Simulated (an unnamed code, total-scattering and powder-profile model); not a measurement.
# NiSn5: what the settings do to G(r)

Space group Cm (no. 8), a = 11.7685 Å, b = 3.2135 Å, c = 8.1229 Å, β = 114.97°.

```csv
site,atom,x,y,z
2a,Sn,0.1933,1/2,0.9367
2a,Sn,0.3612,0,0.7226
2a,Sn,0.0289,0,0.5085
2a,Sn,0.7342,0,0.3491
2a,Sn,0.9879,0,0.0961
2a,Ni,0.8610,1/2,0.2226
```

The structure is made up (other elements in a known structure type) and was relaxed with DFT (PBEsol) in that symmetry; it need not be stable.

Simulated PDF in the usual small-box form: Gaussian pair peaks weighted by bi bj/⟨b⟩² (atomic numbers for X-rays), the baseline −4πρ₀r, resolution damping and a Fourier cut at Qmax. Base settings: X-ray weights (bi = Z), Uiso Sn 0.006, Ni 0.0065 Å², Qmax 20 Å⁻¹, Qdamp 0.04 Å⁻¹, Qbroad 0.017 Å⁻¹, δ₂ 2 Å², r up to 10.0 Å.

Maxima of clear prominence from the shortest distance on (24 at most), r in Å (G in Å⁻²): 2.77 (0.6), 3.19 (5.4), 3.56 (3.0), 4.52 (0.3), 5.25 (0.1), 6.06 (3.7), 7.16 (0.0), 7.60 (2.3), 8.63 (0.7).

Change: the Sn site 4 moved by 0.0743 Å.

Maxima: 2.77 (0.8), 3.19 (5.3), 3.55 (3.0), 4.00 (-1.4), 4.53 (0.4), 6.08 (3.5), 7.61 (2.1), 8.60 (0.7), 9.50 (-0.4). Against the base, the maximum nearest 2.77 Å goes from 0.6 to 0.8 Å⁻² (shells may merge or split there), the r.m.s. of G beyond 7.0 Å goes from 0.82 to 0.82 and the largest change of G is -0.4 Å⁻², at 6.0 Å. Distances to the moved atoms change, so their peaks shift or split.

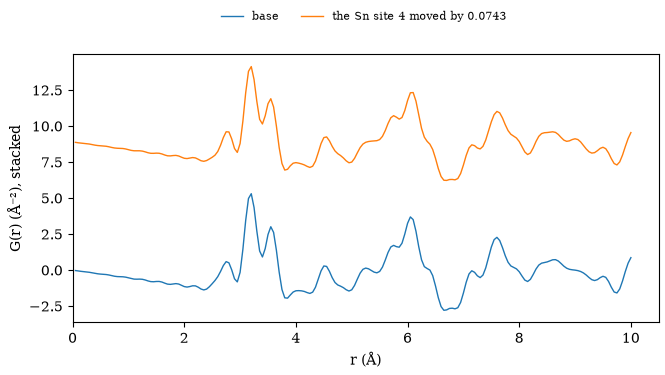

Cost of the run (unnamed code, cell relaxation, PBEsol, spin-polarised, NiSn5, 6 atoms, k-mesh 8×8×4, cutoff 420 eV): 12 min of wall time on 4 threads of Arm Neoverse V1, shared host.

[Logs are printed without paths, hosts, clocks, repeated set-up lines and the standing remarks that a program may print on its own settings, such as how far it seeks lower states.]

[A formula made up here can match a known compound.]
